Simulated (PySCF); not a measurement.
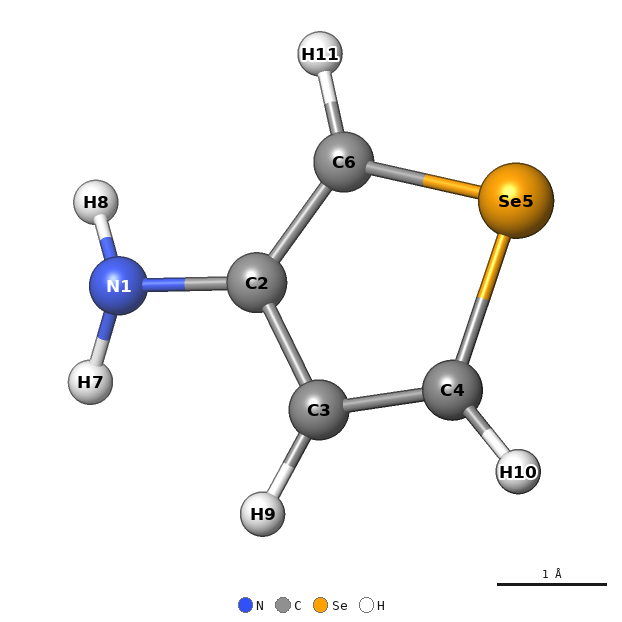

Orthographic view with a scale bar. The computed structure is the end point of a PBE0-D3(BJ)/def2-SVP optimisation. No frequency run is at hand to confirm it as a minimum.

Give an XYZ file in the frame of the picture: x to the right, y up, z towards the viewer, origin at the mean of the atomic positions.

```xyz
11
C4H5NSe
N   -1.67   0.18  -0.75
C   -0.39   0.21  -0.20
C    0.18  -0.97   0.41
C    1.41  -0.78   0.97
Se   2.00   0.96   0.79
C    0.41   1.32  -0.11
H   -1.93  -0.71  -1.16
H   -1.88   0.95  -1.37
H   -0.34  -1.93   0.43
H    2.02  -1.53   1.47
H    0.19   2.32  -0.49
```

Cost: the PBE0-D3(BJ)/def2-SVP geometry optimisation behind this (11 atoms in its input) needed 22 s (wall time) on one thread (processor not recorded).
